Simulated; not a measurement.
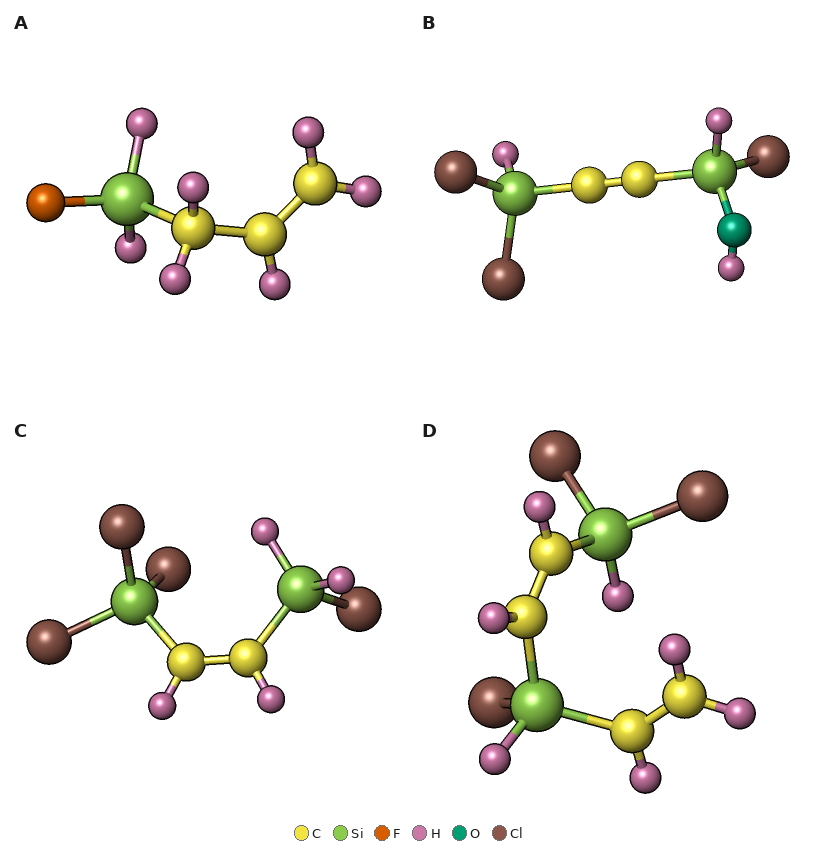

(Drawn from a calculation with the program.)

> Which panel belongs to which SMILES?
(1) O[Si@@H](Cl)C#C[SiH](Cl)Cl
(2) C=C[Si@H](Cl)/C=C\[SiH](Cl)Cl
(3) C=CC[SiH2]F
(4) Cl[SiH2]/C=C\[Si](Cl)(Cl)Cl

A is (3), B is (1), C is (4), D is (2).

Timing: 4 timed runs behind this needed 15 to 49 s of wall time each, on 2 to 3 threads of AMD EPYC 7R13 (where recorded), plus one NVIDIA H100 GPU for 3 of the runs. Some shared hosts and GPUs; development build.
